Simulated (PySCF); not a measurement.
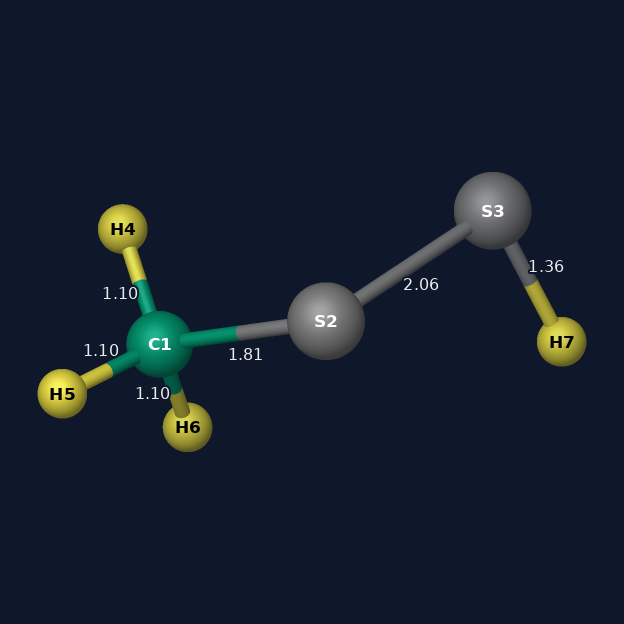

Bond lengths are marked in Å; every bond is drawn as one stick. The geometry was computed by an optimisation with PBE0-D3(BJ)/def2-SVP. No frequency run is at hand to confirm it as a minimum.

**Which of the marked bonds are single, double, triple or aromatic?**

C1–S2 single; C1–H4 single; C1–H5 single; C1–H6 single; S2–S3 single; S3–H7 single.

**Write the SMILES.**

CSS

The PBE0-D3(BJ)/def2-SVP geometry optimisation behind this (7 atoms in its input) needed 9.4 s of wall time on one thread of Arm Neoverse V2, with a peak memory of 0.3 GiB. The host was shared, so the time is rough.
